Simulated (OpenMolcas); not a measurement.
**AlH$_{4}$ (charge −1): single-point calculation**

- system: AlH$_{4}$, charge −1
- method: HF/STO-3G, RHF (OpenMolcas 26.06)

A bond length was changed on purpose from its optimised value.

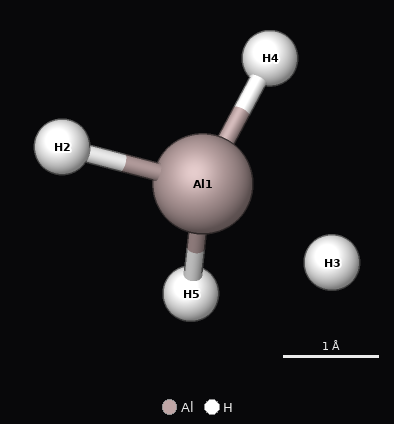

Fig. 1: The input geometry (ball-and-stick view, seen at an oblique angle; atoms are numbered from 1 in the order of the input). Sticks mark near contacts.

## Results in brief

```csv
quantity,value
outcome,converged
total energy,−241.010022 hartree
basis functions,13
HOMO,1.76 eV
LUMO,15.28 eV
hardware,"1 thread of Intel Xeon (Sapphire Rapids), 16 GiB of memory available, shared host"
wall time,1.7 s
peak memory,0.37 GiB
```

## The input
```
* AlH4 Hartree-Fock

&GATEWAY
 BasLib=$CurrDir
 BasisSet
 Al.STO-3G....
 Al1 -0.767163 -0.008120 0.276414 angstrom
 End of Basis
 BasisSet
 H.STO-3G....
 H2 -0.752853 -0.026360 1.903494 angstrom
 H3 1.530040 0.013000 -0.552880 angstrom
 H4 -1.539623 1.327080 -0.243716 angstrom
 H5 -1.533253 -1.333760 -0.277626 angstrom
 End of Basis

&SEWARD

&SCF
 Charge=-1
 PrOrbitals=1 1
```

Launched with:
```bash
export MOLCAS_MEM=1860
pymolcas step1.input > step1.log
```

## What the program printed
```
--- Start Module: gateway ---

                                              &GATEWAY

                       available to each process: 1.9 GB of memory, 1 thread

 Basis Set     1 Label: AL.STO-3G....
 Basis set is read from library:.
 basistype.tbl is not found

 Basis Set     2 Label: H.STO-3G....
 Basis set is read from library:.
 basistype.tbl is not found

++    Symmetry information:
      ---------------------

                    Character Table for C1

                             E
                    a        1  x, y, xy, Rz, z, xz, Ry, yz, Rx, I
--

++    Basis set information:
      ----------------------

      Basis set label: AL.STO-3G.........

      Electronic valence basis set:
      ------------------
      Associated Effective Charge  13.000000 au
      Associated Actual Charge     13.000000 au
      Nuclear Model: Point charge

      Shell  nPrim  nBasis  Cartesian Spherical Contaminant
         s       9       3        X
         p       6       2        X

      Basis set label: H.STO-3G.........

      Electronic valence basis set:
      ------------------
      Associated Effective Charge   1.000000 au
      Associated Actual Charge      1.000000 au
      Nuclear Model: Point charge

      Shell  nPrim  nBasis  Cartesian Spherical Contaminant
         s       3       1        X
--

++    Molecular structure info:
      -------------------------

                    ************************************************
                    **** Cartesian Coordinates / bohr, angstrom ****
                    ************************************************

     Center  Label                x              y              z                     x              y              z
        1      AL1             -1.449728      -0.015345       0.522347             -0.767163      -0.008120       0.276414
        2      H2              -1.422686      -0.049813       3.597082             -0.752853      -0.026360       1.903494
        3      H3               2.891357       0.024566      -1.044792              1.530040       0.013000      -0.552880
        4      H4              -2.909466       2.507818      -0.460556             -1.539623       1.327080      -0.243716
        5      H5              -2.897428      -2.520441      -0.524637             -1.533253      -1.333760      -0.277626

                    ***************************************
                    *    InterNuclear Distances / bohr    *
                    ***************************************

               1 AL1           2 H2            3 H3            4 H4            5 H5
    1 AL1      0.000000
    2 H2       3.075048        0.000000
    3 H3       4.615466        6.337467        0.000000
    4 H4       3.076245        5.021596        6.336987        0.000000
    5 H5       3.076934        5.026673        6.344892        5.028682        0.000000

                    *******************************************
                    *    InterNuclear Distances / angstrom    *
                    *******************************************

               1 AL1           2 H2            3 H3            4 H4            5 H5
    1 AL1      0.000000
    2 H2       1.627245        0.000000
    3 H3       2.442400        3.353643        0.000000
    4 H4       1.627879        2.657314        3.353389        0.000000
    5 H5       1.628243        2.660001        3.357572        2.661064        0.000000
--

            Nuclear Potential Energy             16.56525120 au

--- Stop Module: gateway /rc=_RC_ALL_IS_WELL_ ---

--- Start Module: seward ---

                                              &SEWARD

                       available to each process: 1.9 GB of memory, 1 thread

               SEWARD will generate:
                  Multipole Moment integrals up to order  2
                  Kinetic Energy integrals
                  Nuclear Attraction integrals (point charge)
                  One-Electron Hamiltonian integrals
                  Velocity integrals
                  Orbital angular momentum around ( -1.4023  -0.0146   0.5054 )
                  Velocity quadrupole around ( -1.4023  -0.0146   0.5054 )
                  Two-Electron Repulsion integrals

                   Integrals are discarded if absolute value <: 1.00E-14
                   Integral cutoff threshold is set to       <: 1.00E-16

            Nuclear Potential Energy             16.56525120 au

      Basis set specifications :
      Symmetry species         a
      Basis functions           13

--- Stop Module: seward /rc=_RC_ALL_IS_WELL_ ---

--- Start Module: scf ---

                                                &SCF

                       available to each process: 1.9 GB of memory, 1 thread

++    Input section:
      --------------

      Header of the integral files:

      Cartesian coordinates in angstrom:
      -----------------------------------------------------
      No.  Label        X            Y            Z
      -----------------------------------------------------
       1   AL1       -0.76716300  -0.00812000   0.27641400
       2   H2        -0.75285300  -0.02636000   1.90349400
       3   H3         1.53004000   0.01300000  -0.55288000
       4   H4        -1.53962300   1.32708000  -0.24371600
       5   H5        -1.53325300  -1.33376000  -0.27762600
      -----------------------------------------------------
      Nuclear repulsion energy =   16.56525120
--

++    Orbital specifications:
      -----------------------

      Symmetry species               1
                                     a
      Frozen orbitals                0
      Aufbau                         9
      Start temperature = 0.500
      End temperature   = 0.010
      Temperature Factor= 0.460
      Deleted orbitals               0
      Total number of orbitals      13
      Number of basis functions     13
--

      Molecular charge                          -1.000

++    Optimization specifications:
      ----------------------------

      SCF Algorithm: Conventional
      Minimized density differences are used
      Number of density matrices in core                 5
      Maximum number of NDDO SCF iterations            400
      Maximum number of HF SCF iterations              400
      Threshold for SCF energy change             1.00E-09
      Threshold for density matrix                1.00E-04
      Threshold for Fock matrix                   1.50E-04
      Threshold for linear dependence             1.00E-09
      Threshold at which DIIS is turned on        1.50E-01
      Maximum depth in the DIIS procedure                5
      Maximum depth in the BFGS Hessian update          30
      Threshold at which QNR/C2DIIS is turned on  7.50E-02
      Threshold for Norm(delta) (QNR/C2DIIS)      1.00E-03
      All orbitals punched on: SCFORB
--

      Input vectors read from INPORB
      Orbital file label: *Guess orbitals

++ Convergence information
                                   SCF        iterations: Energy and convergence statistics

Iter     Tot. SCF        One-elec.       Two-elec.     Energy      Max Dij or  Max Fij      DNorm      TNorm      AccCon     Time
         Energy          Energy          Energy        Change      Delta Norm                                                in Sec.
   1  -238.539697526  -377.705543012   122.600594287   0.00E+00    4.77E-02*   7.24E-01*    6.49E+00   5.02E+01   None         0.
   2  -239.868194899  -374.507978957   118.074532859  -1.33E+00*   1.19E-01*   4.42E-02*    2.45E+00   4.92E+01   EDIIS        0.
   3  -240.749501803  -374.219748902   116.904995900  -8.81E-01*   5.98E-02*   2.92E-02*    9.23E-01   4.90E+01   EDIIS        0.
   4  -240.993670136  -374.195095400   116.636174066  -2.44E-01*   6.55E-02*   1.61E-02*    4.53E-01   4.90E+01   EDIIS        0.
   5  -241.009950829  -374.481027618   116.905825590  -1.63E-02*   6.90E-03*   2.84E-03*    1.43E-01   4.90E+01   EDIIS        0.
   6  -241.010019503  -374.458397975   116.883127273  -6.87E-05*   1.56E-03*   6.40E-04*    1.75E-02   4.90E+01   EDIIS        0.

       Fermi aufbau procedure completed!
      nOcc=    9

   7  -241.010021785  -374.461170880   116.885897896  -2.28E-06*   3.13E-04*   2.66E-04*    2.12E-03   4.90E+01   c2DIIS       0.
   8  -241.010021965  -374.460383782   116.885110617  -1.80E-07*   2.48E-05    1.34E-05     1.42E-04   4.90E+01   QNRc2DIIS    0.
   9  -241.010021966  -374.460691690   116.885418525  -1.14E-09*   5.60E-06    3.35E-06     8.83E-06   4.90E+01   QNRc2DIIS    0.
  10  -241.010021966  -374.460653060   116.885379895  -5.51E-11    1.13E-06    6.93E-07     2.77E-04   4.90E+01   QNRc2DIIS    0.

       Convergence after  10 Iterations
--

 *****************************************************************************************************************************
 *                                             SCF/KS-DFT Program, Final results                                             *
 *                                                       Final Results                                                       *
 *****************************************************************************************************************************

::    Total SCF energy                               -241.0100219662
      One-electron energy                            -374.4606530603
      Two-electron energy                             116.8853798950
      Nuclear repulsion energy                         16.5652511991
      Kinetic energy (interpolated)                   238.7398614145
      Virial theorem                                    1.0095089297
      Total spin, S(S+1)                                0.0000000000
      Total spin, S                                     0.0000000000
      Max non-diagonal density matrix element           0.0000020568
      Max non-diagonal Fock matrix element              0.0000001506

      All orbitals with orbital energies smaller than  E(LUMO)+0.5 are printed

++    Molecular orbitals:
      -------------------

      Title: SCF orbitals

      Molecular orbitals for symmetry species 1: a

          Orbital            1         2         3         4         5         6         7         8         9        10
          Energy          -57.5139   -4.4432   -2.6716   -2.6714   -2.6714   -0.2583   -0.0900   -0.0898    0.0647    0.5617
          Occ. No.          2.0000    2.0000    2.0000    2.0000    2.0000    2.0000    2.0000    2.0000    2.0000    0.0000

          Orbital           11        12        13
          Energy            0.8116    0.8639    0.8644
          Occ. No.          0.0000    0.0000    0.0000

--

++    Molecular charges:
      ------------------

      Mulliken charges per centre and basis function type
      ---------------------------------------------------

                AL1     H2      H3      H4      H5
      1s       4.9610  1.3825  1.5778  1.3826  1.3824
      2px      2.3477  0.0000  0.0000  0.0000  0.0000
      2pz      2.4736  0.0000  0.0000  0.0000  0.0000
      2py      2.4925  0.0000  0.0000  0.0000  0.0000
      Total   12.2747  1.3825  1.5778  1.3826  1.3824

      N-E      0.7253 -0.3825 -0.5778 -0.3826 -0.3824

      Total electronic charge=   18.000000

      Total            charge=   -1.000000
--

++    Molecular properties:
      ---------------------

      Charge (e):
                      =   -1.0000
      Dipole Moment (debye):
      Origin of the operator (angstrom)=   -0.7420   -0.0077    0.2674
                   X= -3.1494E+00               Y= -4.0614E-02               Z=  1.1313E+00           Total=  3.3467E+00
      Center of Charge (angstrom)
                     X=   -0.08634775               Y=    0.00073978               Z=    0.03191102
      Quadrupole Moment (debye*angstrom):
      Origin of the operator (angstrom)=   -0.7420   -0.0077    0.2674
                  XX= -2.7844E+01              XY= -9.3264E-02              XZ=  3.3293E+00              YY= -1.8629E+01
                  YZ=  2.7496E-02              ZZ= -1.9816E+01
      In traceless form (debye*angstrom)
                  XX= -8.6220E+00              XY= -1.3990E-01              XZ=  4.9939E+00              YY=  5.2014E+00
                  YZ=  4.1244E-02              ZZ=  3.4206E+00
--

--- Stop Module: scf /rc=_RC_ALL_IS_WELL_ ---

.##################.
.# Happy landing! #.
.##################.

    Timing: Wall=1.46 User=1.06 System=0.35
```

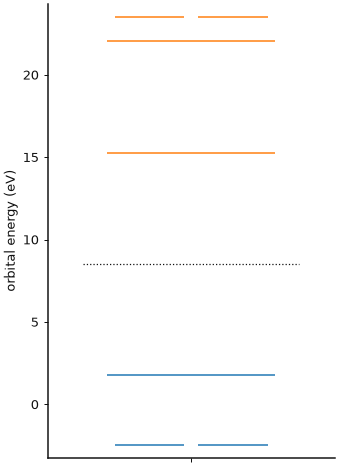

Fig. 2: Orbital energies near the frontier; the dotted line parts filled from empty levels, and levels within 0.02 eV of each other stand side by side. Highest filled 1.76 eV, lowest empty 15.28 eV, 13.52 eV apart.

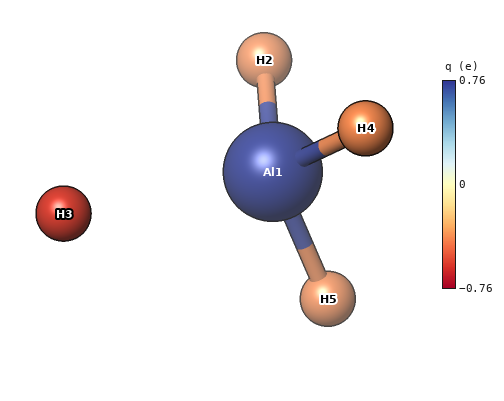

Fig. 3: Mulliken charges, as the colour of each atom (ball-and-stick view, seen at a tilt; atoms are numbered from 1 in the order of the input). By element: Al +0.73 and H −0.58 to −0.38 e.
